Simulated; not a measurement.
AlH₄SF: molecular dynamics (part 1 of 5)

System: AlH₄SF.
Method: UKS B3LYP/def2-SVP.

It belongs to a series of runs on one base structure; here: dynamics from the highest image of the converged band. Figures and captions count atoms from 1; the log counts them from 0 in places.

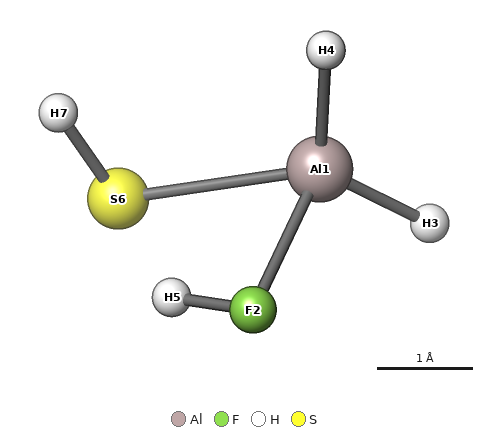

Fig. 1: The starting structure (ball-and-stick view, seen on its broad side; atoms are numbered from 1 in the order of the input). Sticks mark near contacts.

**Input file**
```yaml
crystal:
  periodic: [false, false, false]
  atoms:
    - { symbol: Al, position_ang: [-0.416607, -0.754115, 0.210965] }
    - { symbol: F, position_ang: [-1.153335, 0.75837, -0.742706] }
    - { symbol: H, position_ang: [-0.648486, -2.02536, -0.689215] }
    - { symbol: H, position_ang: [-0.792851, -0.579369, 1.732857] }
    - { symbol: H, position_ang: [-0.119678, 1.033289, -0.849625] }
    - { symbol: S, position_ang: [1.524972, 0.428619, -0.406498] }
    - { symbol: H, position_ang: [1.605785, 1.138565, 0.74422] }
magnetization:
  spin_polarized: true
basis:
  gaussian: { orbitals: def2-SVP }
hamiltonian:
  xc: b3lyp
md:
  timestep: 0.5
  n_steps: 200
  ensemble: nve
  temperature: 300.0
  initial_velocities: maxwell_boltzmann
  seed: 2273
```

Hardware: 2 threads of Intel Xeon (Sapphire Rapids), 16 GiB of memory available, shared host.

Launch command:
```bash
dft run input.yaml --threads 2 --pin off --max-ram 3072MiB --backend cpu --events-out ev --progress --plain --runs-dir out
```

**Output**
```
Engine: dft, x86_64-unknown-linux-gnu
Functional definition: B3LYP
  parameter a0 = 0.2
  parameter ax = 0.72
  parameter ac = 0.81
  exchange = (1 - a0 - ax)*slater_x + ax*b88_x + a0*exact_x
  correlation = (1 - ac)*vwn_rpa_c + ac*lyp_c
708 factors; integrals over basis functions are off by at most 3.8e-4 eV
mean field evaluation 1: about -20207.7791 eV, gradient 1.9e1 eV
mean field evaluation 2: about -20207.1206 eV, gradient 2.6e1 eV
mean field evaluation 4: about -20209.1580 eV, gradient 8.6e-1 eV
mean field evaluation 8: about -20209.1696 eV, gradient 6.2e-3 eV
mean field -20209.16956244 eV, -742.6732831525 hartree, gradient 5.3e-6 eV, S^2 0.000000; 0 other end points of the search recorded, 0 dependent functions left out
the calculation of the forces begins
reference -20209.16979394 eV, -742.6732916599 hartree; 21, 21 occupied and 49, 49 virtual orbitals, 708 factors
md step     0: t =     0.00 fs  T =   300.0 K  F+E_penalty+E_count = -20209.16956244 eV  E_kin = 0.193890 eV  conserved = -20208.97567244 eV  (26 SCF iters)
these checks for a lower state are left out or cut short: starts, cluster_reference, orbital_swaps, neighbouring_geometries, increment
708 factors; integrals over basis functions are off by at most 3.8e-4 eV
mean field evaluation 16: about -20209.1673 eV, gradient 3.8e-1 eV
mean field -20209.16806845 eV, -742.6732282494 hartree, gradient 2.3e-5 eV, S^2 0.000000; 0 other end points of the search recorded, 0 dependent functions left out
the calculation of the forces begins
reference -20209.16829989 eV, -742.6732367548 hartree; 21, 21 occupied and 49, 49 virtual orbitals, 708 factors
md step     1: t =     0.50 fs  T =   297.7 K  F+E_penalty+E_count = -20209.16806845 eV  E_kin = 0.192403 eV  conserved = -20208.97566558 eV  (24 SCF iters)
[... from here on the SCF iterations and repeated set-up lines of each step are left out, up to the last step ...]
md step     2: t =     1.00 fs  T =   291.9 K  F+E_penalty+E_count = -20209.16428845 eV  E_kin = 0.188644 eV  conserved = -20208.97564438 eV  (24 SCF iters)
md step     3: t =     1.50 fs  T =   283.1 K  F+E_penalty+E_count = -20209.15856406 eV  E_kin = 0.182953 eV  conserved = -20208.97561116 eV  (24 SCF iters)
md step     4: t =     2.00 fs  T =   272.1 K  F+E_penalty+E_count = -20209.15142950 eV  E_kin = 0.175860 eV  conserved = -20208.97556959 eV  (24 SCF iters)
md step     5: t =     2.50 fs  T =   260.0 K  F+E_penalty+E_count = -20209.14354911 eV  E_kin = 0.168024 eV  conserved = -20208.97552498 eV  (24 SCF iters)
md step     6: t =     3.00 fs  T =   247.8 K  F+E_penalty+E_count = -20209.13563085 eV  E_kin = 0.160147 eV  conserved = -20208.97548369 eV  (24 SCF iters)
md step     7: t =     3.50 fs  T =   236.5 K  F+E_penalty+E_count = -20209.12832868 eV  E_kin = 0.152877 eV  conserved = -20208.97545150 eV  (24 SCF iters)
md step     8: t =     4.00 fs  T =   227.0 K  F+E_penalty+E_count = -20209.12215197 eV  E_kin = 0.146719 eV  conserved = -20208.97543276 eV  (24 SCF iters)
md step     9: t =     4.50 fs  T =   219.7 K  F+E_penalty+E_count = -20209.11739811 eV  E_kin = 0.141969 eV  conserved = -20208.97542941 eV  (24 SCF iters)
md step    10: t =     5.00 fs  T =   214.6 K  F+E_penalty+E_count = -20209.11412173 eV  E_kin = 0.138681 eV  conserved = -20208.97544072 eV  (24 SCF iters)
md step    11: t =     5.50 fs  T =   211.5 K  F+E_penalty+E_count = -20209.11214608 eV  E_kin = 0.136683 eV  conserved = -20208.97546346 eV  (24 SCF iters)
md step    12: t =     6.00 fs  T =   209.8 K  F+E_penalty+E_count = -20209.11111284 eV  E_kin = 0.135620 eV  conserved = -20208.97549267 eV  (24 SCF iters)
md step    13: t =     6.50 fs  T =   208.9 K  F+E_penalty+E_count = -20209.11055902 eV  E_kin = 0.135036 eV  conserved = -20208.97552254 eV  (24 SCF iters)
md step    14: t =     7.00 fs  T =   208.0 K  F+E_penalty+E_count = -20209.11000555 eV  E_kin = 0.134458 eV  conserved = -20208.97554803 eV  (25 SCF iters)
md step    15: t =     7.50 fs  T =   206.5 K  F+E_penalty+E_count = -20209.10903943 eV  E_kin = 0.133474 eV  conserved = -20208.97556543 eV  (25 SCF iters)
md step    16: t =     8.00 fs  T =   203.9 K  F+E_penalty+E_count = -20209.10737666 eV  E_kin = 0.131804 eV  conserved = -20208.97557236 eV  (24 SCF iters)
md step    17: t =     8.50 fs  T =   200.1 K  F+E_penalty+E_count = -20209.10489928 eV  E_kin = 0.129331 eV  conserved = -20208.97556817 eV  (24 SCF iters)
md step    18: t =     9.00 fs  T =   195.1 K  F+E_penalty+E_count = -20209.10166342 eV  E_kin = 0.126109 eV  conserved = -20208.97555426 eV  (24 SCF iters)
md step    19: t =     9.50 fs  T =   189.3 K  F+E_penalty+E_count = -20209.09788012 eV  E_kin = 0.122347 eV  conserved = -20208.97553311 eV  (24 SCF iters)
md step    20: t =    10.00 fs  T =   183.1 K  F+E_penalty+E_count = -20209.09387658 eV  E_kin = 0.118369 eV  conserved = -20208.97550802 eV  (24 SCF iters)
md step    21: t =    10.50 fs  T =   177.3 K  F+E_penalty+E_count = -20209.09004406 eV  E_kin = 0.114561 eV  conserved = -20208.97548258 eV  (27 SCF iters)
md step    22: t =    11.00 fs  T =   172.2 K  F+E_penalty+E_count = -20209.08678039 eV  E_kin = 0.111320 eV  conserved = -20208.97546056 eV  (25 SCF iters)
md step    23: t =    11.50 fs  T =   168.6 K  F+E_penalty+E_count = -20209.08443241 eV  E_kin = 0.108987 eV  conserved = -20208.97544496 eV  (25 SCF iters)
md step    24: t =    12.00 fs  T =   166.8 K  F+E_penalty+E_count = -20209.08324615 eV  E_kin = 0.107808 eV  conserved = -20208.97543820 eV  (25 SCF iters)
md step    25: t =    12.50 fs  T =   166.9 K  F+E_penalty+E_count = -20209.08332787 eV  E_kin = 0.107886 eV  conserved = -20208.97544170 eV  (25 SCF iters)
md step    26: t =    13.00 fs  T =   168.9 K  F+E_penalty+E_count = -20209.08462168 eV  E_kin = 0.109166 eV  conserved = -20208.97545582 eV  (27 SCF iters)
md step    27: t =    13.50 fs  T =   172.4 K  F+E_penalty+E_count = -20209.08690628 eV  E_kin = 0.111427 eV  conserved = -20208.97547893 eV  (27 SCF iters)
md step    28: t =    14.00 fs  T =   176.9 K  F+E_penalty+E_count = -20209.08981692 eV  E_kin = 0.114309 eV  conserved = -20208.97550839 eV  (27 SCF iters)
md step    29: t =    14.50 fs  T =   181.6 K  F+E_penalty+E_count = -20209.09288963 eV  E_kin = 0.117350 eV  conserved = -20208.97554010 eV  (27 SCF iters)
md step    30: t =    15.00 fs  T =   185.8 K  F+E_penalty+E_count = -20209.09562681 eV  E_kin = 0.120058 eV  conserved = -20208.97556898 eV  (27 SCF iters)
md step    31: t =    15.50 fs  T =   188.7 K  F+E_penalty+E_count = -20209.09757470 eV  E_kin = 0.121984 eV  conserved = -20208.97559040 eV  (27 SCF iters)
md step    32: t =    16.00 fs  T =   190.0 K  F+E_penalty+E_count = -20209.09839583 eV  E_kin = 0.122795 eV  conserved = -20208.97560112 eV  (27 SCF iters)
md step    33: t =    16.50 fs  T =   189.3 K  F+E_penalty+E_count = -20209.09791830 eV  E_kin = 0.122318 eV  conserved = -20208.97560051 eV  (27 SCF iters)
md step    34: t =    17.00 fs  T =   186.5 K  F+E_penalty+E_count = -20209.09614605 eV  E_kin = 0.120555 eV  conserved = -20208.97559059 eV  (27 SCF iters)
md step    35: t =    17.50 fs  T =   182.0 K  F+E_penalty+E_count = -20209.09322790 eV  E_kin = 0.117652 eV  conserved = -20208.97557545 eV  (27 SCF iters)
md step    36: t =    18.00 fs  T =   176.1 K  F+E_penalty+E_count = -20209.08939854 eV  E_kin = 0.113840 eV  conserved = -20208.97555873 eV  (27 SCF iters)
md step    37: t =    18.50 fs  T =   169.2 K  F+E_penalty+E_count = -20209.08492217 eV  E_kin = 0.109379 eV  conserved = -20208.97554296 eV  (27 SCF iters)
md step    38: t =    19.00 fs  T =   161.7 K  F+E_penalty+E_count = -20209.08005953 eV  E_kin = 0.104532 eV  conserved = -20208.97552723 eV  (24 SCF iters)
md step    39: t =    19.50 fs  T =   154.1 K  F+E_penalty+E_count = -20209.07507377 eV  E_kin = 0.099564 eV  conserved = -20208.97551024 eV  (24 SCF iters)
md step    40: t =    20.00 fs  T =   146.6 K  F+E_penalty+E_count = -20209.07025233 eV  E_kin = 0.094762 eV  conserved = -20208.97549035 eV  (24 SCF iters)
md step    41: t =    20.50 fs  T =   140.0 K  F+E_penalty+E_count = -20209.06592421 eV  E_kin = 0.090456 eV  conserved = -20208.97546866 eV  (24 SCF iters)
md step    42: t =    21.00 fs  T =   134.6 K  F+E_penalty+E_count = -20209.06244311 eV  E_kin = 0.086995 eV  conserved = -20208.97544854 eV  (26 SCF iters)
md step    43: t =    21.50 fs  T =   131.1 K  F+E_penalty+E_count = -20209.06013471 eV  E_kin = 0.084700 eV  conserved = -20208.97543483 eV  (24 SCF iters)
md step    44: t =    22.00 fs  T =   129.6 K  F+E_penalty+E_count = -20209.05922056 eV  E_kin = 0.083788 eV  conserved = -20208.97543223 eV  (24 SCF iters)
md step    45: t =    22.50 fs  T =   130.4 K  F+E_penalty+E_count = -20209.05974374 eV  E_kin = 0.084300 eV  conserved = -20208.97544379 eV  (24 SCF iters)
md step    46: t =    23.00 fs  T =   133.1 K  F+E_penalty+E_count = -20209.06152074 eV  E_kin = 0.086051 eV  conserved = -20208.97546985 eV  (24 SCF iters)
md step    47: t =    23.50 fs  T =   137.1 K  F+E_penalty+E_count = -20209.06413619 eV  E_kin = 0.088629 eV  conserved = -20208.97550738 eV  (24 SCF iters)
md step    48: t =    24.00 fs  T =   141.5 K  F+E_penalty+E_count = -20209.06698893 eV  E_kin = 0.091438 eV  conserved = -20208.97555064 eV  (24 SCF iters)
md step    49: t =    24.50 fs  T =   145.1 K  F+E_penalty+E_count = -20209.06938715 eV  E_kin = 0.093795 eV  conserved = -20208.97559173 eV  (24 SCF iters)
md step    50: t =    25.00 fs  T =   147.1 K  F+E_penalty+E_count = -20209.07068218 eV  E_kin = 0.095062 eV  conserved = -20208.97562063 eV  (24 SCF iters)
md step    51: t =    25.50 fs  T =   146.7 K  F+E_penalty+E_count = -20209.07042329 eV  E_kin = 0.094795 eV  conserved = -20208.97562849 eV  (24 SCF iters)
md step    52: t =    26.00 fs  T =   143.7 K  F+E_penalty+E_count = -20209.06849377 eV  E_kin = 0.092883 eV  conserved = -20208.97561084 eV  (24 SCF iters)
md step    53: t =    26.50 fs  T =   138.6 K  F+E_penalty+E_count = -20209.06517947 eV  E_kin = 0.089609 eV  conserved = -20208.97557012 eV  (24 SCF iters)
md step    54: t =    27.00 fs  T =   132.5 K  F+E_penalty+E_count = -20209.06112595 eV  E_kin = 0.085609 eV  conserved = -20208.97551688 eV  (24 SCF iters)
md step    55: t =    27.50 fs  T =   126.4 K  F+E_penalty+E_count = -20209.05717040 eV  E_kin = 0.081703 eV  conserved = -20208.97546708 eV  (23 SCF iters)
md step    56: t =    28.00 fs  T =   121.7 K  F+E_penalty+E_count = -20209.05409411 eV  E_kin = 0.078659 eV  conserved = -20208.97543556 eV  (24 SCF iters)
md step    57: t =    28.50 fs  T =   119.1 K  F+E_penalty+E_count = -20209.05239378 eV  E_kin = 0.076964 eV  conserved = -20208.97542931 eV  (24 SCF iters)
md step    58: t =    29.00 fs  T =   118.7 K  F+E_penalty+E_count = -20209.05217373 eV  E_kin = 0.076729 eV  conserved = -20208.97544454 eV  (24 SCF iters)
md step    59: t =    29.50 fs  T =   120.3 K  F+E_penalty+E_count = -20209.05320208 eV  E_kin = 0.077732 eV  conserved = -20208.97546976 eV  (24 SCF iters)
md step    60: t =    30.00 fs  T =   123.2 K  F+E_penalty+E_count = -20209.05508568 eV  E_kin = 0.079593 eV  conserved = -20208.97549247 eV  (23 SCF iters)
md step    61: t =    30.50 fs  T =   126.8 K  F+E_penalty+E_count = -20209.05746302 eV  E_kin = 0.081958 eV  conserved = -20208.97550522 eV  (23 SCF iters)
md step    62: t =    31.00 fs  T =   130.9 K  F+E_penalty+E_count = -20209.06012283 eV  E_kin = 0.084615 eV  conserved = -20208.97550780 eV  (24 SCF iters)
md step    63: t =    31.50 fs  T =   135.4 K  F+E_penalty+E_count = -20209.06301196 eV  E_kin = 0.087506 eV  conserved = -20208.97550561 eV  (24 SCF iters)
md step    64: t =    32.00 fs  T =   140.3 K  F+E_penalty+E_count = -20209.06615496 eV  E_kin = 0.090649 eV  conserved = -20208.97550607 eV  (27 SCF iters)
md step    65: t =    32.50 fs  T =   145.5 K  F+E_penalty+E_count = -20209.06953919 eV  E_kin = 0.094024 eV  conserved = -20208.97551513 eV  (24 SCF iters)
md step    66: t =    33.00 fs  T =   150.8 K  F+E_penalty+E_count = -20209.07302000 eV  E_kin = 0.097485 eV  conserved = -20208.97553527 eV  (25 SCF iters)
md step    67: t =    33.50 fs  T =   155.8 K  F+E_penalty+E_count = -20209.07628207 eV  E_kin = 0.100718 eV  conserved = -20208.97556422 eV  (24 SCF iters)
md step    68: t =    34.00 fs  T =   159.8 K  F+E_penalty+E_count = -20209.07887337 eV  E_kin = 0.103278 eV  conserved = -20208.97559553 eV  (23 SCF iters)
md step    69: t =    34.50 fs  T =   162.0 K  F+E_penalty+E_count = -20209.08030628 eV  E_kin = 0.104686 eV  conserved = -20208.97561980 eV  (24 SCF iters)
md step    70: t =    35.00 fs  T =   161.8 K  F+E_penalty+E_count = -20209.08020471 eV  E_kin = 0.104577 eV  conserved = -20208.97562733 eV  (24 SCF iters)
md step    71: t =    35.50 fs  T =   159.1 K  F+E_penalty+E_count = -20209.07845687 eV  E_kin = 0.102846 eV  conserved = -20208.97561131 eV  (24 SCF iters)
md step    72: t =    36.00 fs  T =   154.3 K  F+E_penalty+E_count = -20209.07532065 eV  E_kin = 0.099750 eV  conserved = -20208.97557092 eV  (24 SCF iters)
md step    73: t =    36.50 fs  T =   148.4 K  F+E_penalty+E_count = -20209.07142878 eV  E_kin = 0.095914 eV  conserved = -20208.97551453 eV  (24 SCF iters)
md step    74: t =    37.00 fs  T =   142.7 K  F+E_penalty+E_count = -20209.06765996 eV  E_kin = 0.092202 eV  conserved = -20208.97545764 eV  (24 SCF iters)
md step    75: t =    37.50 fs  T =   138.5 K  F+E_penalty+E_count = -20209.06489908 eV  E_kin = 0.089481 eV  conserved = -20208.97541758 eV  (24 SCF iters)
md step    76: t =    38.00 fs  T =   136.7 K  F+E_penalty+E_count = -20209.06376783 eV  E_kin = 0.088361 eV  conserved = -20208.97540698 eV  (24 SCF iters)
md step    77: t =    38.50 fs  T =   137.7 K  F+E_penalty+E_count = -20209.06443396 eV  E_kin = 0.089006 eV  conserved = -20208.97542769 eV  (24 SCF iters)
md step    78: t =    39.00 fs  T =   141.0 K  F+E_penalty+E_count = -20209.06658302 eV  E_kin = 0.091112 eV  conserved = -20208.97547061 eV  (24 SCF iters)
md step    79: t =    39.50 fs  T =   145.5 K  F+E_penalty+E_count = -20209.06955573 eV  E_kin = 0.094035 eV  conserved = -20208.97552069 eV  (24 SCF iters)
md step    80: t =    40.00 fs  T =   150.1 K  F+E_penalty+E_count = -20209.07257788 eV  E_kin = 0.097014 eV  conserved = -20208.97556364 eV  (24 SCF iters)
md step    81: t =    40.50 fs  T =   153.8 K  F+E_penalty+E_count = -20209.07498125 eV  E_kin = 0.099391 eV  conserved = -20208.97559050 eV  (23 SCF iters)
md step    82: t =    41.00 fs  T =   155.9 K  F+E_penalty+E_count = -20209.07634206 eV  E_kin = 0.100742 eV  conserved = -20208.97559976 eV  (24 SCF iters)
md step    83: t =    41.50 fs  T =   156.1 K  F+E_penalty+E_count = -20209.07651221 eV  E_kin = 0.100918 eV  conserved = -20208.97559444 eV  (24 SCF iters)
md step    84: t =    42.00 fs  T =   154.7 K  F+E_penalty+E_count = -20209.07557021 eV  E_kin = 0.099989 eV  conserved = -20208.97558096 eV  (24 SCF iters)
md step    85: t =    42.50 fs  T =   151.9 K  F+E_penalty+E_count = -20209.07372634 eV  E_kin = 0.098161 eV  conserved = -20208.97556507 eV  (24 SCF iters)
md step    86: t =    43.00 fs  T =   148.0 K  F+E_penalty+E_count = -20209.07122639 eV  E_kin = 0.095675 eV  conserved = -20208.97555161 eV  (24 SCF iters)
md step    87: t =    43.50 fs  T =   143.5 K  F+E_penalty+E_count = -20209.06827593 eV  E_kin = 0.092733 eV  conserved = -20208.97554294 eV  (27 SCF iters)
md step    88: t =    44.00 fs  T =   138.4 K  F+E_penalty+E_count = -20209.06500358 eV  E_kin = 0.089465 eV  conserved = -20208.97553871 eV  (24 SCF iters)
md step    89: t =    44.50 fs  T =   133.0 K  F+E_penalty+E_count = -20209.06146811 eV  E_kin = 0.085932 eV  conserved = -20208.97553602 eV  (24 SCF iters)
md step    90: t =    45.00 fs  T =   127.1 K  F+E_penalty+E_count = -20209.05770594 eV  E_kin = 0.082176 eV  conserved = -20208.97553032 eV  (24 SCF iters)
md step    91: t =    45.50 fs  T =   121.1 K  F+E_penalty+E_count = -20209.05380356 eV  E_kin = 0.078286 eV  conserved = -20208.97551724 eV  (24 SCF iters)
md step    92: t =    46.00 fs  T =   115.2 K  F+E_penalty+E_count = -20209.04996560 eV  E_kin = 0.074471 eV  conserved = -20208.97549484 eV  (24 SCF iters)
md step    93: t =    46.50 fs  T =   110.0 K  F+E_penalty+E_count = -20209.04654164 eV  E_kin = 0.071076 eV  conserved = -20208.97546602 eV  (24 SCF iters)
md step    94: t =    47.00 fs  T =   106.0 K  F+E_penalty+E_count = -20209.04397839 eV  E_kin = 0.068540 eV  conserved = -20208.97543883 eV  (24 SCF iters)
md step    95: t =    47.50 fs  T =   104.1 K  F+E_penalty+E_count = -20209.04269322 eV  E_kin = 0.067269 eV  conserved = -20208.97542408 eV  (24 SCF iters)
md step    96: t =    48.00 fs  T =   104.4 K  F+E_penalty+E_count = -20209.04290687 eV  E_kin = 0.067476 eV  conserved = -20208.97543073 eV  (24 SCF iters)
md step    97: t =    48.50 fs  T =   106.8 K  F+E_penalty+E_count = -20209.04450799 eV  E_kin = 0.069047 eV  conserved = -20208.97546085 eV  (24 SCF iters)
md step    98: t =    49.00 fs  T =   110.7 K  F+E_penalty+E_count = -20209.04702235 eV  E_kin = 0.071514 eV  conserved = -20208.97550793 eV  (24 SCF iters)
md step    99: t =    49.50 fs  T =   114.7 K  F+E_penalty+E_count = -20209.04971336 eV  E_kin = 0.074154 eV  conserved = -20208.97555932 eV  (24 SCF iters)
md step   100: t =    50.00 fs  T =   117.9 K  F+E_penalty+E_count = -20209.05177756 eV  E_kin = 0.076176 eV  conserved = -20208.97560140 eV  (24 SCF iters)
md step   101: t =    50.50 fs  T =   119.0 K  F+E_penalty+E_count = -20209.05255680 eV  E_kin = 0.076932 eV  conserved = -20208.97562431 eV  (24 SCF iters)
md step   102: t =    51.00 fs  T =   117.7 K  F+E_penalty+E_count = -20209.05169249 eV  E_kin = 0.076068 eV  conserved = -20208.97562465 eV  (23 SCF iters)
md step   103: t =    51.50 fs  T =   113.8 K  F+E_penalty+E_count = -20209.04918207 eV  E_kin = 0.073577 eV  conserved = -20208.97560485 eV  (24 SCF iters)
md step   104: t =    52.00 fs  T =   108.0 K  F+E_penalty+E_count = -20209.04534178 eV  E_kin = 0.069770 eV  conserved = -20208.97557155 eV  (24 SCF iters)
md step   105: t =    52.50 fs  T =   100.8 K  F+E_penalty+E_count = -20209.04070379 eV  E_kin = 0.065171 eV  conserved = -20208.97553307 eV  (25 SCF iters)
md step   106: t =    53.00 fs  T =    93.4 K  F+E_penalty+E_count = -20209.03588396 eV  E_kin = 0.060387 eV  conserved = -20208.97549725 eV  (25 SCF iters)
md step   107: t =    53.50 fs  T =    86.6 K  F+E_penalty+E_count = -20209.03145289 eV  E_kin = 0.055982 eV  conserved = -20208.97547097 eV  (25 SCF iters)
md step   108: t =    54.00 fs  T =    81.0 K  F+E_penalty+E_count = -20209.02783080 eV  E_kin = 0.052373 eV  conserved = -20208.97545764 eV  (23 SCF iters)
md step   109: t =    54.50 fs  T =    77.0 K  F+E_penalty+E_count = -20209.02522988 eV  E_kin = 0.049772 eV  conserved = -20208.97545776 eV  (24 SCF iters)
md step   110: t =    55.00 fs  T =    74.6 K  F+E_penalty+E_count = -20209.02365130 eV  E_kin = 0.048183 eV  conserved = -20208.97546793 eV  (27 SCF iters)
md step   111: t =    55.50 fs  T =    73.4 K  F+E_penalty+E_count = -20209.02294073 eV  E_kin = 0.047459 eV  conserved = -20208.97548204 eV  (24 SCF iters)
md step   112: t =    56.00 fs  T =    73.3 K  F+E_penalty+E_count = -20209.02288368 eV  E_kin = 0.047390 eV  conserved = -20208.97549372 eV  (24 SCF iters)
```

Cost: the B3LYP/def2-SVP dynamics run behind this (7 atoms in its input) took 4.1 min of wall time on 2 threads of Intel Xeon Platinum 8488C (Sapphire Rapids). The machine was shared, and the program was a development build.
